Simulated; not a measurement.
## Run report: CH$_{6}$GaN, molecular dynamics (part 1 of 6)

System: CH$_{6}$GaN.
Method: RKS PBE0-D4/def2-SVP.

It belongs to a series of runs on one base structure; here: dynamics from the start.

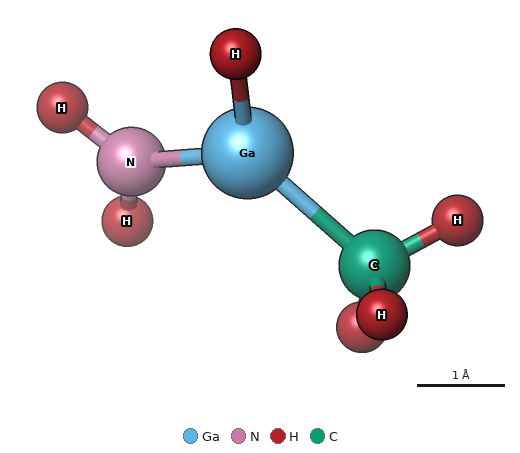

Fig. 1: The starting structure (ball-and-stick view, seen at a tilt). Sticks mark near contacts.

Input:
```yaml
crystal:
  periodic: [false, false, false]
  atoms:
    - { symbol: Ga, position_ang: [0.001233, -0.115737, 0.009006] }
    - { symbol: "N", position_ang: [0.001142, 0.087799, 1.812661] }
    - { symbol: H, position_ang: [-0.828227, 0.038602, 2.39134] }
    - { symbol: H, position_ang: [0.829181, 0.264737, 2.368618] }
    - { symbol: C, position_ang: [1.712134, 0.009205, -0.944598] }
    - { symbol: H, position_ang: [1.923098, -0.931775, -1.476717] }
    - { symbol: H, position_ang: [1.67275, 0.80721, -1.702754] }
    - { symbol: H, position_ang: [2.549945, 0.217931, -0.263192] }
    - { symbol: H, position_ang: [-1.399455, -0.378071, -0.645165] }
basis:
  gaussian: { orbitals: def2-SVP }
hamiltonian:
  xc: pbe0
  dispersion: d4
md:
  timestep: 0.5
  n_steps: 250
  ensemble: nvt_nose_hoover
  temperature: 1000.0
  initial_velocities: maxwell_boltzmann
  seed: 968913
  nose_hoover: { tau: 100.0, chain_length: 5 }
```

Command:
```bash
dft run input.yaml --threads 2 --pin off --max-ram 3072MiB --backend cpu --events-out ev --progress --plain --runs-dir out
```

The program's output:
```
Engine: dft, x86_64-unknown-linux-gnu
Functional definition: PBE0
  parameter a = 0.25
  parameter kappa = 0.804
  parameter beta = 0.06672455060314922
  exchange = (1 - a)*pbe_x(kappa = kappa, mu = beta*pi^2/3) + a*exact_x
  correlation = pbe_c(beta = beta)
991 factors; integrals over basis functions are off by at most 3.4e-4 eV
mean field evaluation 1: about -54974.6943 eV, gradient 6.9e1 eV
mean field evaluation 2: about -54956.0774 eV, gradient 1.1e2 eV
mean field evaluation 4: about -54984.5679 eV, gradient 6.3e0 eV
mean field evaluation 8: about -54984.6758 eV, gradient 8.6e-2 eV
mean field -54984.67579343 eV, -2020.6495654568 hartree, gradient 8.4e-5 eV, S^2 0.000000; 0 other end points of the search recorded, 0 dependent functions left out
the calculation of the forces begins
reference -54984.67582205 eV, -2020.6495665085 hartree; 25, 25 occupied and 65, 65 virtual orbitals, 991 factors
md step     0: t =     0.00 fs  T =  1000.0 K  F+E_penalty+E_count = -54984.79134072 eV  E_kin = 0.904820 eV  conserved = -54983.88652072 eV  (24 SCF iters)
these checks for a lower state are left out or cut short: starts, cluster_reference, orbital_swaps, neighbouring_geometries, increment
991 factors; integrals over basis functions are off by at most 3.4e-4 eV
mean field evaluation 16: about -54984.6486 eV, gradient 1.6e0 eV
mean field -54984.66579819 eV, -2020.6491981382 hartree, gradient 6.6e-5 eV, S^2 0.000000; 0 other end points of the search recorded, 0 dependent functions left out
the calculation of the forces begins
reference -54984.66582672 eV, -2020.6491991867 hartree; 25, 25 occupied and 65, 65 virtual orbitals, 991 factors
md step     1: t =     0.50 fs  T =   989.0 K  F+E_penalty+E_count = -54984.78128611 eV  E_kin = 0.894856 eV  conserved = -54983.88643032 eV  (25 SCF iters, 3 dispersion substeps)
[... from here on the SCF iterations and repeated set-up lines of each step are left out, up to the last step ...]
md step     2: t =     1.00 fs  T =   958.2 K  F+E_penalty+E_count = -54984.75307659 eV  E_kin = 0.866959 eV  conserved = -54983.88611827 eV  (25 SCF iters, 3 dispersion substeps)
md step     3: t =     1.50 fs  T =   913.1 K  F+E_penalty+E_count = -54984.71186768 eV  E_kin = 0.826179 eV  conserved = -54983.88569233 eV  (25 SCF iters, 3 dispersion substeps)
md step     4: t =     2.00 fs  T =   861.4 K  F+E_penalty+E_count = -54984.66466743 eV  E_kin = 0.779402 eV  conserved = -54983.88527413 eV  (26 SCF iters, 3 dispersion substeps)
md step     5: t =     2.50 fs  T =   810.6 K  F+E_penalty+E_count = -54984.61840479 eV  E_kin = 0.733468 eV  conserved = -54983.88495628 eV  (25 SCF iters, 3 dispersion substeps)
md step     6: t =     3.00 fs  T =   766.6 K  F+E_penalty+E_count = -54984.57839290 eV  E_kin = 0.693643 eV  conserved = -54983.88478669 eV  (25 SCF iters, 3 dispersion substeps)
md step     7: t =     3.50 fs  T =   732.6 K  F+E_penalty+E_count = -54984.54753522 eV  E_kin = 0.662833 eV  conserved = -54983.88476283 eV  (26 SCF iters, 3 dispersion substeps)
md step     8: t =     4.00 fs  T =   709.0 K  F+E_penalty+E_count = -54984.52631989 eV  E_kin = 0.641561 eV  conserved = -54983.88485092 eV  (26 SCF iters, 3 dispersion substeps)
md step     9: t =     4.50 fs  T =   694.6 K  F+E_penalty+E_count = -54984.51333949 eV  E_kin = 0.628467 eV  conserved = -54983.88500479 eV  (25 SCF iters, 3 dispersion substeps)
md step    10: t =     5.00 fs  T =   686.4 K  F+E_penalty+E_count = -54984.50603319 eV  E_kin = 0.621036 eV  conserved = -54983.88517796 eV  (25 SCF iters, 3 dispersion substeps)
md step    11: t =     5.50 fs  T =   681.2 K  F+E_penalty+E_count = -54984.50145726 eV  E_kin = 0.616371 eV  conserved = -54983.88532572 eV  (25 SCF iters, 3 dispersion substeps)
md step    12: t =     6.00 fs  T =   676.3 K  F+E_penalty+E_count = -54984.49701848 eV  E_kin = 0.611917 eV  conserved = -54983.88540847 eV  (26 SCF iters, 3 dispersion substeps)
md step    13: t =     6.50 fs  T =   669.8 K  F+E_penalty+E_count = -54984.49110776 eV  E_kin = 0.606090 eV  conserved = -54983.88540110 eV  (25 SCF iters, 3 dispersion substeps)
md step    14: t =     7.00 fs  T =   661.6 K  F+E_penalty+E_count = -54984.48348531 eV  E_kin = 0.598645 eV  conserved = -54983.88530985 eV  (25 SCF iters, 3 dispersion substeps)
md step    15: t =     7.50 fs  T =   652.7 K  F+E_penalty+E_count = -54984.47519493 eV  E_kin = 0.590580 eV  conserved = -54983.88517974 eV  (25 SCF iters, 3 dispersion substeps)
md step    16: t =     8.00 fs  T =   644.9 K  F+E_penalty+E_count = -54984.46790225 eV  E_kin = 0.583489 eV  conserved = -54983.88508140 eV  (25 SCF iters, 3 dispersion substeps)
md step    17: t =     8.50 fs  T =   639.4 K  F+E_penalty+E_count = -54984.46287176 eV  E_kin = 0.578576 eV  conserved = -54983.88507776 eV  (25 SCF iters, 3 dispersion substeps)
md step    18: t =     9.00 fs  T =   636.4 K  F+E_penalty+E_count = -54984.46010606 eV  E_kin = 0.575832 eV  conserved = -54983.88517919 eV  (25 SCF iters, 3 dispersion substeps)
md step    19: t =     9.50 fs  T =   634.3 K  F+E_penalty+E_count = -54984.45819661 eV  E_kin = 0.573892 eV  conserved = -54983.88534257 eV  (25 SCF iters, 3 dispersion substeps)
md step    20: t =    10.00 fs  T =   630.6 K  F+E_penalty+E_count = -54984.45493325 eV  E_kin = 0.570611 eV  conserved = -54983.88550297 eV  (25 SCF iters, 3 dispersion substeps)
md step    21: t =    10.50 fs  T =   623.3 K  F+E_penalty+E_count = -54984.44821301 eV  E_kin = 0.563932 eV  conserved = -54983.88561444 eV  (25 SCF iters, 3 dispersion substeps)
md step    22: t =    11.00 fs  T =   610.6 K  F+E_penalty+E_count = -54984.43669074 eV  E_kin = 0.552524 eV  conserved = -54983.88566061 eV  (25 SCF iters, 3 dispersion substeps)
md step    23: t =    11.50 fs  T =   592.4 K  F+E_penalty+E_count = -54984.42001095 eV  E_kin = 0.536032 eV  conserved = -54983.88563988 eV  (26 SCF iters, 3 dispersion substeps)
md step    24: t =    12.00 fs  T =   569.3 K  F+E_penalty+E_count = -54984.39883298 eV  E_kin = 0.515117 eV  conserved = -54983.88554851 eV  (26 SCF iters, 3 dispersion substeps)
md step    25: t =    12.50 fs  T =   543.2 K  F+E_penalty+E_count = -54984.37486961 eV  E_kin = 0.491492 eV  conserved = -54983.88538591 eV  (25 SCF iters, 3 dispersion substeps)
md step    26: t =    13.00 fs  T =   517.1 K  F+E_penalty+E_count = -54984.35088294 eV  E_kin = 0.467902 eV  conserved = -54983.88516778 eV  (25 SCF iters, 3 dispersion substeps)
md step    27: t =    13.50 fs  T =   495.0 K  F+E_penalty+E_count = -54984.33043428 eV  E_kin = 0.447870 eV  conserved = -54983.88493328 eV  (26 SCF iters, 3 dispersion substeps)
md step    28: t =    14.00 fs  T =   480.9 K  F+E_penalty+E_count = -54984.31727731 eV  E_kin = 0.435095 eV  conserved = -54983.88473780 eV  (26 SCF iters, 3 dispersion substeps)
md step    29: t =    14.50 fs  T =   478.1 K  F+E_penalty+E_count = -54984.31449726 eV  E_kin = 0.432610 eV  conserved = -54983.88463710 eV  (25 SCF iters, 3 dispersion substeps)
md step    30: t =    15.00 fs  T =   488.4 K  F+E_penalty+E_count = -54984.32363628 eV  E_kin = 0.441923 eV  conserved = -54983.88467125 eV  (25 SCF iters, 3 dispersion substeps)
md step    31: t =    15.50 fs  T =   511.0 K  F+E_penalty+E_count = -54984.34406084 eV  E_kin = 0.462393 eV  conserved = -54983.88485218 eV  (25 SCF iters, 3 dispersion substeps)
md step    32: t =    16.00 fs  T =   542.7 K  F+E_penalty+E_count = -54984.37277923 eV  E_kin = 0.491059 eV  conserved = -54983.88515467 eV  (25 SCF iters, 3 dispersion substeps)
md step    33: t =    16.50 fs  T =   578.1 K  F+E_penalty+E_count = -54984.40485857 eV  E_kin = 0.523059 eV  conserved = -54983.88551228 eV  (26 SCF iters, 3 dispersion substeps)
md step    34: t =    17.00 fs  T =   610.8 K  F+E_penalty+E_count = -54984.43449853 eV  E_kin = 0.552695 eV  conserved = -54983.88582312 eV  (26 SCF iters, 3 dispersion substeps)
md step    35: t =    17.50 fs  T =   635.5 K  F+E_penalty+E_count = -54984.45664019 eV  E_kin = 0.575017 eV  conserved = -54983.88597617 eV  (26 SCF iters, 3 dispersion substeps)
md step    36: t =    18.00 fs  T =   649.3 K  F+E_penalty+E_count = -54984.46869210 eV  E_kin = 0.587504 eV  conserved = -54983.88589473 eV  (26 SCF iters, 3 dispersion substeps)
md step    37: t =    18.50 fs  T =   653.4 K  F+E_penalty+E_count = -54984.47168727 eV  E_kin = 0.591179 eV  conserved = -54983.88558542 eV  (26 SCF iters, 3 dispersion substeps)
md step    38: t =    19.00 fs  T =   652.6 K  F+E_penalty+E_count = -54984.47015356 eV  E_kin = 0.590454 eV  conserved = -54983.88515793 eV  (26 SCF iters, 3 dispersion substeps)
md step    39: t =    19.50 fs  T =   653.7 K  F+E_penalty+E_count = -54984.47043217 eV  E_kin = 0.591492 eV  conserved = -54983.88478996 eV  (25 SCF iters, 3 dispersion substeps)
md step    40: t =    20.00 fs  T =   662.7 K  F+E_penalty+E_count = -54984.47799879 eV  E_kin = 0.599614 eV  conserved = -54983.88464030 eV  (25 SCF iters, 3 dispersion substeps)
md step    41: t =    20.50 fs  T =   681.9 K  F+E_penalty+E_count = -54984.49504809 eV  E_kin = 0.616955 eV  conserved = -54983.88477406 eV  (25 SCF iters, 3 dispersion substeps)
md step    42: t =    21.00 fs  T =   709.0 K  F+E_penalty+E_count = -54984.51952130 eV  E_kin = 0.641520 eV  conserved = -54983.88513230 eV  (25 SCF iters, 3 dispersion substeps)
md step    43: t =    21.50 fs  T =   738.3 K  F+E_penalty+E_count = -54984.54598664 eV  E_kin = 0.668023 eV  conserved = -54983.88557263 eV  (25 SCF iters, 3 dispersion substeps)
md step    44: t =    22.00 fs  T =   762.6 K  F+E_penalty+E_count = -54984.56780745 eV  E_kin = 0.689985 eV  conserved = -54983.88593656 eV  (25 SCF iters, 3 dispersion substeps)
md step    45: t =    22.50 fs  T =   776.0 K  F+E_penalty+E_count = -54984.57957676 eV  E_kin = 0.702109 eV  conserved = -54983.88610923 eV  (25 SCF iters, 3 dispersion substeps)
md step    46: t =    23.00 fs  T =   775.9 K  F+E_penalty+E_count = -54984.57888717 eV  E_kin = 0.702016 eV  conserved = -54983.88605236 eV  (25 SCF iters, 3 dispersion substeps)
md step    47: t =    23.50 fs  T =   763.5 K  F+E_penalty+E_count = -54984.56691698 eV  E_kin = 0.690837 eV  conserved = -54983.88580603 eV  (25 SCF iters, 3 dispersion substeps)
md step    48: t =    24.00 fs  T =   743.4 K  F+E_penalty+E_count = -54984.54779800 eV  E_kin = 0.672601 eV  conserved = -54983.88546427 eV  (26 SCF iters, 3 dispersion substeps)
md step    49: t =    24.50 fs  T =   721.5 K  F+E_penalty+E_count = -54984.52713004 eV  E_kin = 0.652793 eV  conserved = -54983.88514007 eV  (25 SCF iters, 3 dispersion substeps)
md step    50: t =    25.00 fs  T =   703.6 K  F+E_penalty+E_count = -54984.51019925 eV  E_kin = 0.636605 eV  conserved = -54983.88492758 eV  (25 SCF iters, 3 dispersion substeps)
md step    51: t =    25.50 fs  T =   693.5 K  F+E_penalty+E_count = -54984.50046739 eV  E_kin = 0.627448 eV  conserved = -54983.88488213 eV  (25 SCF iters, 3 dispersion substeps)
md step    52: t =    26.00 fs  T =   692.0 K  F+E_penalty+E_count = -54984.49871157 eV  E_kin = 0.626106 eV  conserved = -54983.88500422 eV  (26 SCF iters, 3 dispersion substeps)
md step    53: t =    26.50 fs  T =   697.0 K  F+E_penalty+E_count = -54984.50300284 eV  E_kin = 0.630702 eV  conserved = -54983.88524700 eV  (25 SCF iters, 3 dispersion substeps)
md step    54: t =    27.00 fs  T =   704.5 K  F+E_penalty+E_count = -54984.50944466 eV  E_kin = 0.637422 eV  conserved = -54983.88553179 eV  (25 SCF iters, 3 dispersion substeps)
md step    55: t =    27.50 fs  T =   709.2 K  F+E_penalty+E_count = -54984.51341817 eV  E_kin = 0.641734 eV  conserved = -54983.88577170 eV  (25 SCF iters, 3 dispersion substeps)
md step    56: t =    28.00 fs  T =   707.0 K  F+E_penalty+E_count = -54984.51096509 eV  E_kin = 0.639748 eV  conserved = -54983.88589339 eV  (26 SCF iters, 3 dispersion substeps)
md step    57: t =    28.50 fs  T =   695.6 K  F+E_penalty+E_count = -54984.49994170 eV  E_kin = 0.629355 eV  conserved = -54983.88585677 eV  (26 SCF iters, 3 dispersion substeps)
md step    58: t =    29.00 fs  T =   675.1 K  F+E_penalty+E_count = -54984.48065234 eV  E_kin = 0.610849 eV  conserved = -54983.88566386 eV  (26 SCF iters, 3 dispersion substeps)
md step    59: t =    29.50 fs  T =   648.6 K  F+E_penalty+E_count = -54984.45581449 eV  E_kin = 0.586894 eV  conserved = -54983.88536138 eV  (26 SCF iters, 3 dispersion substeps)
md step    60: t =    30.00 fs  T =   620.9 K  F+E_penalty+E_count = -54984.42983832 eV  E_kin = 0.561814 eV  conserved = -54983.88503318 eV  (25 SCF iters, 3 dispersion substeps)
md step    61: t =    30.50 fs  T =   597.2 K  F+E_penalty+E_count = -54984.40755614 eV  E_kin = 0.540344 eV  conserved = -54983.88477685 eV  (25 SCF iters, 3 dispersion substeps)
md step    62: t =    31.00 fs  T =   581.5 K  F+E_penalty+E_count = -54984.39274764 eV  E_kin = 0.526190 eV  conserved = -54983.88467196 eV  (25 SCF iters, 3 dispersion substeps)
md step    63: t =    31.50 fs  T =   575.7 K  F+E_penalty+E_count = -54984.38695799 eV  E_kin = 0.520876 eV  conserved = -54983.88474695 eV  (25 SCF iters, 3 dispersion substeps)
md step    64: t =    32.00 fs  T =   578.4 K  F+E_penalty+E_count = -54984.38906461 eV  E_kin = 0.523321 eV  conserved = -54983.88497116 eV  (25 SCF iters, 3 dispersion substeps)
md step    65: t =    32.50 fs  T =   586.0 K  F+E_penalty+E_count = -54984.39572738 eV  E_kin = 0.530265 eV  conserved = -54983.88526848 eV  (25 SCF iters, 3 dispersion substeps)
md step    66: t =    33.00 fs  T =   593.9 K  F+E_penalty+E_count = -54984.40252315 eV  E_kin = 0.537382 eV  conserved = -54983.88554510 eV  (25 SCF iters, 3 dispersion substeps)
md step    67: t =    33.50 fs  T =   597.5 K  F+E_penalty+E_count = -54984.40535805 eV  E_kin = 0.540659 eV  conserved = -54983.88571950 eV  (25 SCF iters, 3 dispersion substeps)
md step    68: t =    34.00 fs  T =   594.1 K  F+E_penalty+E_count = -54984.40169525 eV  E_kin = 0.537594 eV  conserved = -54983.88574962 eV  (25 SCF iters, 3 dispersion substeps)
md step    69: t =    34.50 fs  T =   583.4 K  F+E_penalty+E_count = -54984.39120726 eV  E_kin = 0.527848 eV  conserved = -54983.88564017 eV  (25 SCF iters, 3 dispersion substeps)
md step    70: t =    35.00 fs  T =   567.2 K  F+E_penalty+E_count = -54984.37571911 eV  E_kin = 0.513197 eV  conserved = -54983.88543210 eV  (25 SCF iters, 3 dispersion substeps)
md step    71: t =    35.50 fs  T =   549.2 K  F+E_penalty+E_count = -54984.35859835 eV  E_kin = 0.496952 eV  conserved = -54983.88517997 eV  (25 SCF iters, 3 dispersion substeps)
md step    72: t =    36.00 fs  T =   533.9 K  F+E_penalty+E_count = -54984.34391081 eV  E_kin = 0.483126 eV  conserved = -54983.88493525 eV  (25 SCF iters, 3 dispersion substeps)
md step    73: t =    36.50 fs  T =   525.7 K  F+E_penalty+E_count = -54984.33559780 eV  E_kin = 0.475622 eV  conserved = -54983.88474081 eV  (25 SCF iters, 3 dispersion substeps)
md step    74: t =    37.00 fs  T =   527.8 K  F+E_penalty+E_count = -54984.33676544 eV  E_kin = 0.477521 eV  conserved = -54983.88463415 eV  (25 SCF iters, 3 dispersion substeps)
md step    75: t =    37.50 fs  T =   542.0 K  F+E_penalty+E_count = -54984.34906413 eV  E_kin = 0.490452 eV  conserved = -54983.88464783 eV  (26 SCF iters, 3 dispersion substeps)
md step    76: t =    38.00 fs  T =   568.2 K  F+E_penalty+E_count = -54984.37217650 eV  E_kin = 0.514102 eV  conserved = -54983.88479403 eV  (25 SCF iters, 3 dispersion substeps)
md step    77: t =    38.50 fs  T =   603.5 K  F+E_penalty+E_count = -54984.40361368 eV  E_kin = 0.546016 eV  conserved = -54983.88505103 eV  (25 SCF iters, 3 dispersion substeps)
md step    78: t =    39.00 fs  T =   643.2 K  F+E_penalty+E_count = -54984.43909019 eV  E_kin = 0.581989 eV  conserved = -54983.88534829 eV  (25 SCF iters, 3 dispersion substeps)
md step    79: t =    39.50 fs  T =   682.1 K  F+E_penalty+E_count = -54984.47363645 eV  E_kin = 0.617155 eV  conserved = -54983.88558426 eV  (25 SCF iters, 3 dispersion substeps)
md step    80: t =    40.00 fs  T =   715.6 K  F+E_penalty+E_count = -54984.50317596 eV  E_kin = 0.647522 eV  conserved = -54983.88567032 eV  (26 SCF iters, 3 dispersion substeps)
md step    81: t =    40.50 fs  T =   741.9 K  F+E_penalty+E_count = -54984.52590562 eV  E_kin = 0.671310 eV  conserved = -54983.88557728 eV  (25 SCF iters, 3 dispersion substeps)
md step    82: t =    41.00 fs  T =   761.9 K  F+E_penalty+E_count = -54984.54278302 eV  E_kin = 0.689418 eV  conserved = -54983.88535216 eV  (25 SCF iters, 3 dispersion substeps)
md step    83: t =    41.50 fs  T =   778.9 K  F+E_penalty+E_count = -54984.55685358 eV  E_kin = 0.704782 eV  conserved = -54983.88509982 eV  (25 SCF iters, 3 dispersion substeps)
md step    84: t =    42.00 fs  T =   796.7 K  F+E_penalty+E_count = -54984.57171548 eV  E_kin = 0.720885 eV  conserved = -54983.88493327 eV  (25 SCF iters, 3 dispersion substeps)
md step    85: t =    42.50 fs  T =   817.9 K  F+E_penalty+E_count = -54984.58979057 eV  E_kin = 0.740066 eV  conserved = -54983.88493766 eV  (25 SCF iters, 3 dispersion substeps)
md step    86: t =    43.00 fs  T =   842.4 K  F+E_penalty+E_count = -54984.61101363 eV  E_kin = 0.762236 eV  conserved = -54983.88514154 eV  (25 SCF iters, 3 dispersion substeps)
md step    87: t =    43.50 fs  T =   867.0 K  F+E_penalty+E_count = -54984.63240830 eV  E_kin = 0.784468 eV  conserved = -54983.88549667 eV  (25 SCF iters, 3 dispersion substeps)
md step    88: t =    44.00 fs  T =   886.1 K  F+E_penalty+E_count = -54984.64883633 eV  E_kin = 0.801741 eV  conserved = -54983.88588362 eV  (25 SCF iters, 3 dispersion substeps)
md step    89: t =    44.50 fs  T =   893.8 K  F+E_penalty+E_count = -54984.65481694 eV  E_kin = 0.808710 eV  conserved = -54983.88615281 eV  (25 SCF iters, 3 dispersion substeps)
md step    90: t =    45.00 fs  T =   886.2 K  F+E_penalty+E_count = -54984.64676348 eV  E_kin = 0.801881 eV  conserved = -54983.88619193 eV  (25 SCF iters, 3 dispersion substeps)
md step    91: t =    45.50 fs  T =   863.4 K  F+E_penalty+E_count = -54984.62465238 eV  E_kin = 0.781237 eV  conserved = -54983.88597495 eV  (25 SCF iters, 3 dispersion substeps)
```

The PBE0-D4/def2-SVP dynamics run behind this (9 atoms in its input) took 7.2 min (wall time) on 2 threads of Intel Xeon Platinum 8375C (Ice Lake), with a peak memory of 0.2 GiB. The host was shared, so the time is rough. The program was a development build.
